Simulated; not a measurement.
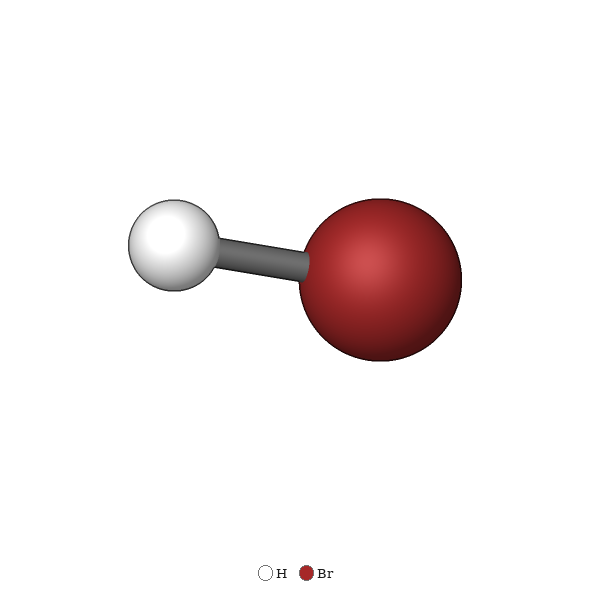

Computed geometry: PBE0-D4/def2-TZVP optimisation. Method: RKS PBE0-D4/def2-TZVP.

Question: Estimate the harmonic zero-point energy.

Answer: 16.0 kJ/mol.

Question: Estimate the dipole moment.

Answer: 0.95 D.

Run time: the PBE0-D4/def2-TZVP vibrational analysis behind this (2 atoms in its input) needed 1.6 s on 8 threads of AMD EPYC 7B13. The host was shared, so the time is rough. The program was a development build.
